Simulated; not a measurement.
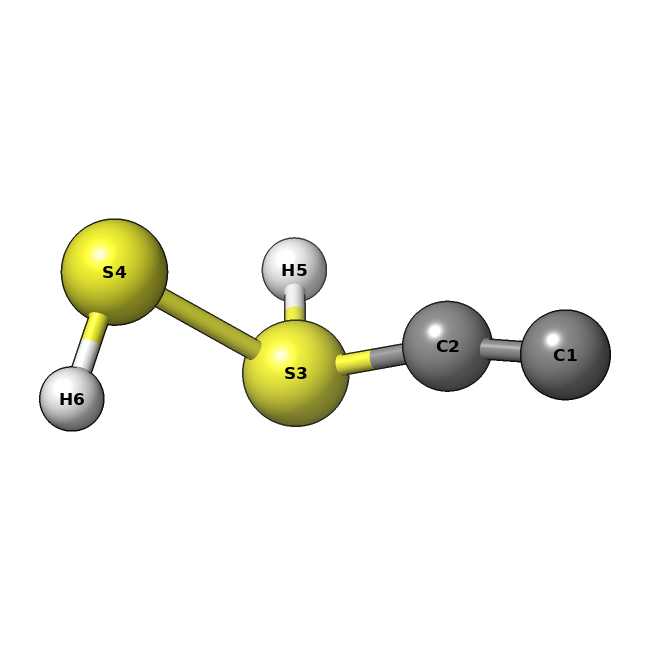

Numbered structure. Computed geometry: PBE0-D4/def2-TZVP optimisation. No frequency run is at hand to confirm it as a minimum.

Question: How are the neighbours of atom 4 arranged?

Answer: S4 has 2 neighbours (S3 at 2.13, H6 at 1.34 Å); the arrangement is bent.

Question: What is the geometry at S3?

Answer: S3 has 3 neighbours (C2 at 1.62, S4 at 2.13, H5 at 1.36 Å); the arrangement is trigonal pyramidal.

Cost: the PBE0-D4/def2-TZVP run behind this (6 atoms in its input) took 29 s of wall time on 2 threads of Arm Neoverse V1. The host was shared, so the time is rough. The program was a development build.
